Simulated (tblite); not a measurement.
**Molecular dynamics, with input and output: C4H10 (part 1 of 2)**

C4H10, computed with GFN2-xTB Langevin dynamics, gas phase (tblite 0.8.0).

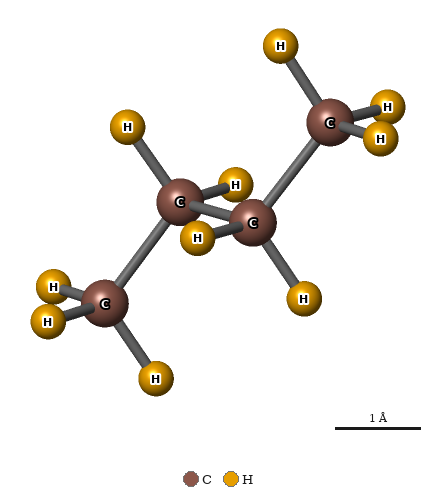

*The starting structure (ball-and-stick view, seen at a tilt).*

## The input
```
{"job": {"dt": 1.5, "steps": 8000, "equilibration": 400, "friction": 0.005, "h_mass": 4.0, "temperature": 600, "xc": "GFN2-xTB", "basis": "xTB", "kind": "md"}, "charge": 0, "multiplicity": 1}
C     -1.913569    -0.209960    -0.415279
C     -0.599207     0.022918     0.319387
C      0.600875    -0.041759    -0.622427
C      1.911692     0.222998     0.107928
H     -2.060558     0.547046    -1.182838
H     -2.752681    -0.165807     0.275187
H     -1.915013    -1.186558    -0.894727
H     -0.482083    -0.730025     1.102405
H     -0.623202     1.002071     0.803617
H      0.473588     0.696109    -1.418211
H      0.638129    -1.028469    -1.090258
H      1.903709     1.213587     0.558066
H      2.063105    -0.509250     0.898309
H      2.752504     0.165207    -0.579604
```

The first line tells a small driver script what to run in tblite; the rest is the geometry in Å.

Machine: 1 CPU thread, shared host.

Launched with:
```bash
OMP_NUM_THREADS=1 python <driver script> task.json out
```

## What the program printed
```
t/fs     T/K   E - E0/eV
     0.0    558.9     0.0000
   525.0    701.8     0.7632
  1050.0    523.2     0.9961
  1575.0    473.2     0.9746
  2100.0    498.9     0.6797
  2625.0    829.0     1.0424
  3150.0    527.0     1.0490
  3675.0    673.4     1.0243
  4200.0    961.5     1.3329
  4725.0    694.9     0.4516
  5250.0    526.9     0.8333
  5775.0    545.3     0.6492
  6300.0    654.3     0.5592
  6825.0    521.4     0.9532
  7350.0    638.2     0.9001
  7875.0    437.4     1.2716
  8400.0    428.9     1.3024
  8925.0    569.1     1.0544
  9450.0    609.2     0.6907
  9975.0    489.7     0.5686
 10500.0    498.5     1.2697
 11025.0    482.0     0.6476
 11550.0    421.8     0.9422
 12075.0    642.0     0.7563
 12600.0    839.9     1.2365
```

## Trajectory as extended XYZ (Å, eV, eV/Å), 25 frames, from step=0 to step=8400
```
14
Properties=species:S:1:pos:R:3:forces:R:3 step=0 time_fs=0.0 energy=-371.84692 temperature=558.9
C    -1.9136   -0.2100   -0.4153    0.0010  -0.0020  -0.0010
C    -0.5992    0.0229    0.3194    0.0020   0.0020   0.0000
C     0.6009   -0.0418   -0.6224   -0.0030   0.0010  -0.0010
C     1.9117    0.2230    0.1079   -0.0010   0.0000  -0.0030
H    -2.0606    0.5470   -1.1828    0.0000  -0.0010  -0.0010
H    -2.7527   -0.1658    0.2752   -0.0010   0.0020   0.0020
H    -1.9150   -1.1866   -0.8947    0.0010  -0.0030  -0.0010
H    -0.4821   -0.7300    1.1024   -0.0010   0.0020   0.0010
H    -0.6232    1.0021    0.8036   -0.0010   0.0000   0.0000
H     0.4736    0.6961   -1.4182    0.0010   0.0010   0.0030
H     0.6381   -1.0285   -1.0903    0.0000   0.0020   0.0010
H     1.9037    1.2136    0.5581    0.0010  -0.0020   0.0000
H     2.0631   -0.5092    0.8983    0.0000  -0.0020  -0.0030
H     2.7525    0.1652   -0.5796    0.0000   0.0000   0.0030
14
Properties=species:S:1:pos:R:3:forces:R:3 step=350 time_fs=525.0 energy=-371.08368 temperature=701.8
C    -1.1714    0.8658    0.2714    1.2800   1.1090  -1.0030
C    -0.1919    1.3137    1.3998   -0.4010  -1.7600  -1.5610
C     1.0847    0.4939    1.4051   -0.1460  -1.2560  -0.9140
C     2.2444    1.2736    2.0449   -0.6650  -1.0370   0.8140
H    -0.7217    1.0117   -0.7912   -0.2250  -0.9910   1.7800
H    -1.9162    1.6221    0.2209   -1.1990   0.3450   0.3180
H    -1.6133   -0.1184    0.4647    0.4450   0.4150  -0.3620
H    -0.6373    1.0818    2.3247   -0.9970   0.0480   1.1990
H     0.0250    2.3387    1.4007    0.1500   1.4730  -0.5440
H     1.3146    0.0885    0.3256   -0.0960   0.8430   1.9470
H     0.7957   -0.4028    2.0384    0.9020   0.6320  -0.7910
H     2.8595    1.7737    1.3335    0.1780   0.4540  -0.4530
H     1.8787    1.9879    2.8261    0.3300  -0.6910  -0.7260
H     2.8295    0.4831    2.5111    0.4440   0.4150   0.2940
14
Properties=species:S:1:pos:R:3:forces:R:3 step=700 time_fs=1050.0 energy=-370.85080 temperature=523.2
C    -0.1535    2.2108   -0.2315   -0.5600   2.3720   2.4340
C     0.7743    2.5571    1.0218   -1.5660  -0.4930  -1.0150
C     1.9606    1.6711    0.7769    0.6740  -0.3090  -2.2670
C     3.1335    1.9301    1.6316    3.6080   1.2030  -0.7090
H     0.3299    2.8234   -0.9593   -0.3400  -0.3840  -1.1240
H    -1.1969    2.5075   -0.0585    0.2350   0.9880   0.0180
H    -0.3583    1.2026   -0.4030    1.0400  -1.6490  -0.5370
H     0.2890    2.2600    1.9635    0.1200   0.2660  -0.2190
H     0.9799    3.6595    1.0260   -0.0510  -1.0760   0.0340
H     2.3965    1.8319   -0.2854   -1.0080   0.0990   1.1390
H     1.5915    0.6325    0.7116    0.4180   0.2230   0.6170
H     3.3584    3.0678    1.6543   -0.4310  -1.7230   0.0670
H     3.2133    1.5542    2.6166   -0.7540  -0.2360   1.0770
H     4.0885    1.4669    1.1507   -1.3830   0.7170   0.4850
14
Properties=species:S:1:pos:R:3:forces:R:3 step=1050 time_fs=1575.0 energy=-370.87236 temperature=473.2
C     1.6204    2.7594   -0.5920   -1.8080  -4.0870  -1.5160
C     2.4288    1.5795    0.0652   -0.2160   1.2640  -0.8420
C     3.9337    1.6394   -0.2476   -0.9730  -1.0250  -0.4530
C     4.8474    0.8426    0.6628   -0.4410  -0.0260   2.5730
H     1.8631    3.7012   -0.2756    0.5810   1.9340   0.8890
H     0.4630    2.5363   -0.4240    2.3190   0.6320  -0.3190
H     1.8127    2.6608   -1.7104   -0.3810   0.3450   1.2860
H     2.0004    0.6550   -0.2576   -0.1200  -0.6890  -0.9320
H     2.2494    1.4952    1.0884   -0.1020   0.7060   2.0820
H     4.2761    2.6433   -0.2936    0.1690   0.8960  -0.2290
H     3.9592    1.1452   -1.2461    0.6320   0.6050   0.3610
H     5.0311    1.1939    1.8367   -0.5600  -0.3480  -3.1250
H     4.4403   -0.1540    0.7510   -0.1730  -0.3780   0.2040
H     5.7687    0.7284    0.1508    1.0730   0.1690   0.0210
14
Properties=species:S:1:pos:R:3:forces:R:3 step=1400 time_fs=2100.0 energy=-371.16725 temperature=498.9
C     1.0674    2.5168    0.5990   -2.1270  -1.7020   0.4940
C     2.2660    1.8100    1.2210   -0.6270  -1.7470  -2.3830
C     3.1943    1.6096   -0.0228   -0.4020  -3.1030   0.3260
C     4.5984    0.9252    0.1603   -0.1490   2.0430  -0.8100
H     1.3038    3.3933    0.0687    0.5910   0.9450  -0.5460
H     0.2691    2.7879    1.3020    0.4040  -0.0220   0.3150
H     0.5261    1.8352   -0.1053    0.6010   0.3620   0.3070
H     1.9961    0.8803    1.7975    0.3550   1.0120  -0.7090
H     2.8030    2.5005    1.7386    1.1790   1.6260   2.3700
H     3.2500    2.5695   -0.4197    0.8280   1.5660  -0.7200
H     2.6177    1.0318   -0.7849    0.4290   0.0190   0.4380
H     4.5648   -0.1060    0.4526   -0.2150  -0.2250   0.0480
H     5.1611    1.0406   -0.8170   -0.6670  -0.3450   1.0530
H     5.1650    1.5160    0.9012   -0.1980  -0.4290  -0.1820
14
Properties=species:S:1:pos:R:3:forces:R:3 step=1750 time_fs=2625.0 energy=-370.80451 temperature=829.0
C    -0.3559    0.3492    1.6216    0.8050   2.5450   1.2470
C     0.9643    0.9146    1.1144   -0.6670  -0.5480  -1.2850
C     1.5316    0.2947   -0.1910   -0.8880  -1.7950   2.9840
C     2.8651    0.8494   -0.4008    2.6620  -0.4110  -2.6850
H    -1.1185    0.8102    1.0381   -0.8830   0.4990  -0.0470
H    -0.4805    0.5762    2.7123   -0.0550  -0.5280  -1.1030
H    -0.3500   -0.6132    1.3387   -0.3060  -3.7340   0.0000
H     1.7712    0.8796    1.7688    0.9490   0.0920   1.6780
H     0.6865    1.8928    0.8413    0.4850   1.7030  -0.0380
H     0.8313    0.5390   -0.9005   -1.2060   0.6880  -2.2560
H     1.5065   -0.8251   -0.1427    0.3760   0.6660   0.2020
H     3.7337    0.5496    0.2320   -1.1640   0.1250  -0.1050
H     3.1670    0.5921   -1.4490    0.1730  -0.6630   0.4770
H     2.8755    1.8947   -0.5740   -0.2820   1.3610   0.9330
14
Properties=species:S:1:pos:R:3:forces:R:3 step=2100 time_fs=3150.0 energy=-370.79791 temperature=527.0
C     0.0120    1.6535    2.7848    1.1010   0.7730   1.0790
C     0.4625    1.6806    1.3603    2.5450  -0.4290  -0.3240
C     0.9440    0.3910    0.6086    2.5930   0.0430   3.5560
C     1.3271    0.7908   -0.7271    1.7350   2.3420  -0.8380
H    -0.8511    1.0380    2.8265   -0.5510  -0.6100   0.7010
H    -0.2494    2.6988    3.0791   -0.0240  -0.7880  -0.1650
H     0.8526    1.3572    3.5017   -1.2740  -0.0140  -1.0170
H     1.2547    2.4648    1.3051   -0.0070  -0.6800  -0.1450
H    -0.2516    2.0064    0.6905   -2.1840   1.0820  -0.8400
H     0.1748   -0.3392    0.4683   -0.2900  -0.6400   0.8870
H     1.9459    0.0395    1.0775   -1.9400  -0.2590   0.0530
H     2.1705    1.5712   -0.6920   -1.2450  -0.9820  -0.3530
H     1.5975    0.0014   -1.3582    0.5680  -1.0990  -0.8120
H     0.4169    1.1946   -1.0362   -1.0270   1.2600  -1.7820
14
Properties=species:S:1:pos:R:3:forces:R:3 step=2450 time_fs=3675.0 energy=-370.82262 temperature=673.4
C     1.1431    3.5335    2.9148   -1.1250  -0.0560   0.8850
C     0.5829    3.1860    1.5810   -3.2740  -0.6770  -0.8260
C     1.1925    2.0845    0.7512   -0.7840  -2.3070   1.8700
C     0.6204    2.1506   -0.6431    0.8590  -1.1100  -0.0610
H     0.6439    2.9301    3.6674   -0.2350   0.1460   0.2720
H     1.0386    4.5701    3.1514   -0.6560   0.7210   0.1050
H     2.1468    3.3746    3.1096    2.2690  -0.7230  -0.4570
H     0.3212    4.0418    0.9540    0.6110   0.3330   0.1500
H    -0.4781    2.6889    1.7270    1.2810   1.3990   0.2510
H     0.8296    1.1768    1.3561    0.8460   0.4040  -1.2120
H     2.2483    2.0668    0.8051    1.1860   0.1370  -0.2740
H     1.0648    3.0694   -0.9382   -0.2450   0.8050  -1.2000
H     0.9276    1.3297   -1.3691   -0.4630   0.9180   1.1610
H    -0.4459    2.2056   -0.4970   -0.2710   0.0100  -0.6640
14
Properties=species:S:1:pos:R:3:forces:R:3 step=2800 time_fs=4200.0 energy=-370.51399 temperature=961.5
C     0.0871    5.4373    2.2333   -2.9990  -1.7170   0.0790
C     0.0569    4.7216    0.8716    0.4210  -3.1860   0.5310
C     0.4233    5.5294   -0.3067    0.4980   1.0050  -2.7100
C     0.9441    4.6518   -1.4898   -2.0050   0.9240   1.5370
H     0.9020    6.1655    2.2814   -0.4820  -0.5860   0.5110
H    -0.0225    4.5630    3.0136    1.0470   1.9850  -1.0030
H    -0.9670    5.8735    2.2924    1.6020   0.3940   0.2300
H    -0.9584    4.2407    0.6354    1.2970   0.4070   0.7670
H     0.8585    3.8063    0.9785   -1.6870   1.7930  -0.4730
H     1.2416    6.1598   -0.0552    0.5800   1.0020   0.3150
H    -0.3741    6.1188   -0.7828   -0.1150   0.1050   0.8410
H     0.1801    3.9565   -1.5767   -1.3180  -1.8780  -0.4000
H     1.1272    4.9779   -2.4637    0.2550   1.5430  -1.0440
H     1.7668    4.2249   -1.0954    2.9060  -1.7910   0.8180
14
Properties=species:S:1:pos:R:3:forces:R:3 step=3150 time_fs=4725.0 energy=-371.39535 temperature=694.9
C    -1.0972    6.6118    2.8791   -0.6710  -0.1220  -0.6110
C    -0.8282    6.4708    1.3725    0.6620  -1.4550   1.1140
C    -1.2750    5.0738    0.8804   -0.3670  -0.1560   0.7900
C    -0.9718    4.8937   -0.5795    1.1940  -1.0530  -1.7310
H    -2.2137    6.6459    2.9711    1.0470   0.0290   0.4240
H    -0.6279    7.5136    3.2812   -0.2910  -0.2390  -0.0260
H    -0.7013    5.7276    3.3600   -0.0630   0.0420   0.4310
H     0.2347    6.6173    1.1625   -0.1010  -0.0190  -0.0520
H    -1.4080    7.2163    0.9283   -0.6710   1.1230  -1.1840
H    -2.3652    4.9749    1.0763    0.4830   0.1190  -0.2480
H    -0.8033    4.2777    1.4787    0.0160   0.3040  -0.0980
H     0.0056    4.3999   -0.8524   -0.2510   0.7320   1.0480
H    -1.5981    4.1647   -1.1474   -0.4740   1.1310   0.5930
H    -0.9006    5.8960   -1.0109   -0.5110  -0.4360  -0.4510
14
Properties=species:S:1:pos:R:3:forces:R:3 step=3500 time_fs=5250.0 energy=-371.01361 temperature=526.9
C    -0.3936    5.1971    3.4419    1.6470  -0.4170  -2.3290
C     0.1631    5.8034    2.0418   -2.1910   1.2540   2.3350
C     0.5466    4.9115    0.9571   -0.8970  -0.8260  -2.9730
C     1.0954    5.7040   -0.3070   -0.1340   0.4300   1.1740
H    -0.3155    5.9612    4.1856    0.5690  -0.0470   0.5290
H     0.1200    4.2245    3.6102   -0.0960   1.0110   0.4400
H    -1.4284    4.9750    3.3640   -0.8880  -0.2300  -0.3870
H     0.9519    6.5363    2.1995    0.2550  -0.2200   0.4550
H    -0.6920    6.3985    1.6947    0.0490   0.1910  -0.0900
H    -0.3630    4.2980    0.5082    1.4230   1.1250   0.9740
H     1.2408    4.1748    1.2612    0.9760  -0.6850   0.3530
H     1.9336    6.4767   -0.2446   -0.9700  -1.3060   0.6940
H     1.3943    4.9255   -0.9631    0.3130  -0.2930  -0.8970
H     0.2468    6.2487   -0.7032   -0.0560   0.0120  -0.2770
14
Properties=species:S:1:pos:R:3:forces:R:3 step=3850 time_fs=5775.0 energy=-371.19770 temperature=545.3
C     1.9850    4.3496    3.1783   -0.0890  -0.5200  -1.6160
C     0.8555    5.3027    2.7993   -0.2860  -0.5230  -0.0560
C     1.3776    6.5040    2.0039   -0.4730   0.0670  -1.0430
C     0.4260    7.5565    1.3365   -1.1900  -0.3560   3.0090
H     1.6695    3.4830    3.7124   -0.6180  -0.3030   0.7830
H     2.7864    4.8121    3.6997    0.4520   0.5640   0.4210
H     2.3677    3.9243    2.2702    0.6470  -0.1100  -0.6800
H     0.5172    5.5452    3.7785   -0.8730   1.1380   0.6370
H     0.0263    4.7632    2.3216    0.3610   0.0840  -0.2420
H     2.0309    6.1808    1.1830   -0.0040  -0.2880   0.2680
H     1.9693    7.0023    2.7150    1.0090   0.9460   0.7550
H    -0.5083    7.6605    2.0352    1.4380  -0.0410  -1.1590
H     0.9191    8.5612    1.3534   -0.4940  -1.1170  -0.6250
H     0.0587    7.1539    0.4118    0.1220   0.4600  -0.4520
14
Properties=species:S:1:pos:R:3:forces:R:3 step=4200 time_fs=6300.0 energy=-371.28770 temperature=654.3
C     1.2101    5.0352    2.7697    0.8900   1.2370  -1.7320
C     0.7030    6.3316    3.4502   -1.5070  -0.7660  -2.1080
C     0.5823    7.4904    2.4063   -1.1990   0.3390   1.3440
C    -0.4310    8.5285    3.0563    0.7060  -0.6990  -1.5960
H     1.5587    4.1926    3.3520   -0.6800   0.0750   0.4950
H     2.1571    5.4028    2.2914   -0.6250  -0.5730  -0.1540
H     0.5036    4.7010    1.9265    0.9910   0.4390   1.4430
H     1.3410    6.7501    4.1704    0.6970  -0.2210   1.3200
H    -0.3251    6.1381    3.8041    0.5620   0.1060   0.3290
H     0.1999    7.1434    1.4459   -0.0040   0.0170   0.1350
H     1.5506    7.9768    2.2664   -0.1640  -0.1070  -0.0930
H     0.0279    9.0071    3.8793    0.5240   0.2610   0.9880
H    -0.6273    9.3333    2.3385   -0.3600  -0.3840   0.0600
H    -1.3349    8.0226    3.4085    0.1700   0.2760  -0.4310
```

Cost: the tblite run behind this (14 atoms in its input) took 29 s (wall time) on one thread of Arm Neoverse V1, with a peak memory of 0.47 GiB. The machine was shared with other jobs.
